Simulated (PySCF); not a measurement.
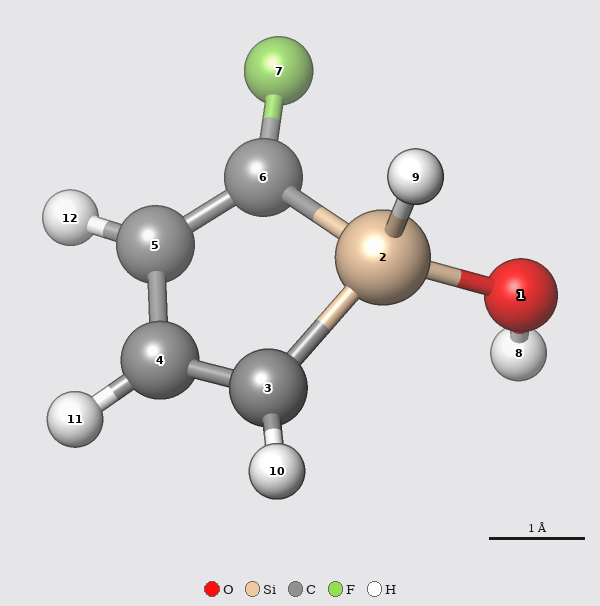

*The structure (ball-and-stick view, seen at a tilt; atoms are numbered from 1 in the order of the input).*

Bond lengths as drawn: C–C 1.34 to 1.48 Å, C–F 1.33 Å, C–H 1.09 to 1.10 Å, C–Si 1.87 to 1.90 Å, H–O 0.96 Å, H–Si 1.49 Å and O–Si 1.66 Å.

## C$_{4}$H$_{5}$FOSi: core-level calculation

System: C$_{4}$H$_{5}$FOSi.
Method: delta-SCF UKS B3LYP, pcX-2 on the ionised atom, pcseg-1 elsewhere, spin-free X2C (PySCF 2.14.0).

Figures and captions count atoms from 1; the log counts them from 0 in places.

Log:
```
ground state, core basis on atom 0 (O), 158 functions
  cycle   1  E = -620.58177665  |g| = 8.96e-01
  cycle   2  E = -620.26221804  |g| = 1.56e+00
  cycle   3  E = -620.72149714  |g| = 1.66e-01
  cycle   4  E = -620.72758029  |g| = 5.52e-02
  cycle   5  E = -620.72826514  |g| = 1.14e-02
  cycle   6  E = -620.72828558  |g| = 6.13e-03
  cycle   7  E = -620.72829270  |g| = 1.39e-03
  cycle   8  E = -620.72829279  |g| = 7.45e-04
  cycle   9  E = -620.72829286  |g| = 1.38e-04
  E(ground) = -620.72842162 Eh
hole in O 1s of atom 0
  cycle   1  E = -600.12768114  |g| = 2.23e+00
[... 112 cycles left out ...]
  cycle   1  E = -594.38375249  |g| = 2.60e+00
  cycle   2  E = -594.08786653  |g| = 2.26e+00
  cycle   3  E = -595.08773112  |g| = 6.25e-01
  cycle   4  E = -595.15181244  |g| = 5.19e-01
  cycle   5  E = -595.29552823  |g| = 3.66e-02
  cycle   6  E = -595.29565132  |g| = 2.97e-02
  cycle   7  E = -595.29607489  |g| = 1.01e-02
  cycle   8  E = -595.29612771  |g| = 2.24e-03
  cycle   9  E = -595.29613051  |g| = 5.29e-04
  cycle  10  E = -595.29613090  |g| = 2.89e-04
  E(ion) = -595.29613665 Eh   <S^2> = 0.7550   hole on atom = 1.000   binding energy = 692.591 eV
```

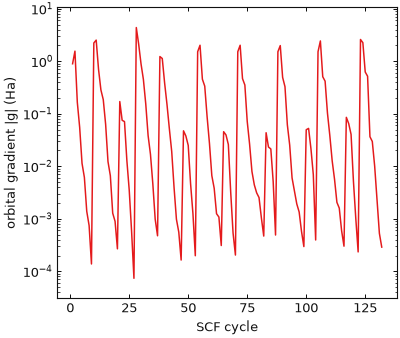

*Convergence of the self-consistent field: orbital gradient |g| against the SCF cycle.*

All cycles printed in the log are drawn one after another.

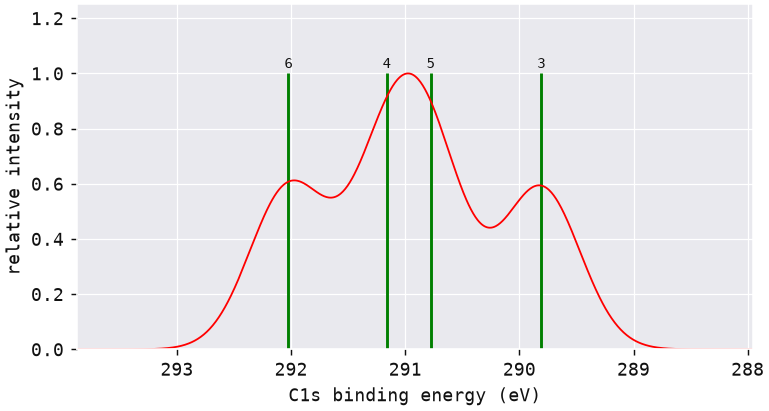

*C1s binding energies by ΔSCF of the atoms computed, labelled by atom number, with a Gaussian envelope of 0.8 eV full width.*

They run from 289.81 eV (atom 3) to 292.02 eV (atom 6).

This output came from the following input.

Input:
```
{"job": {"kind": "xps", "xc": "B3LYP"}, "charge": 0, "multiplicity": 1}
O      2.196910    -1.261486    -0.111919
Si     0.628451    -0.977390     0.358506
C     -0.654597    -0.725691    -0.975380
C     -1.223423     0.481272    -0.763188
C     -0.725787     1.316210     0.354876
C      0.268152     0.754090     1.062717
F      0.849504     1.338488     2.104203
H      2.550644    -0.693494    -0.802771
H      0.321394    -2.049012     1.340532
H     -0.985564    -1.387731    -1.777720
H     -2.041498     0.870707    -1.380168
H     -1.147010     2.301864     0.571422
```

The first line tells a small driver script what to run in PySCF; the rest is the geometry in Å.

Command:
```bash
OMP_NUM_THREADS=1 python <driver script> task.json out
```

Results in brief:

| quantity | value |
| --- | --- |
| outcome | converged |
| hardware | 1 CPU thread, shared host |
| wall time | 69 s |
| peak memory | 0.66 GiB |

Hardware: one thread of Arm Neoverse V1. The machine was shared with other jobs.
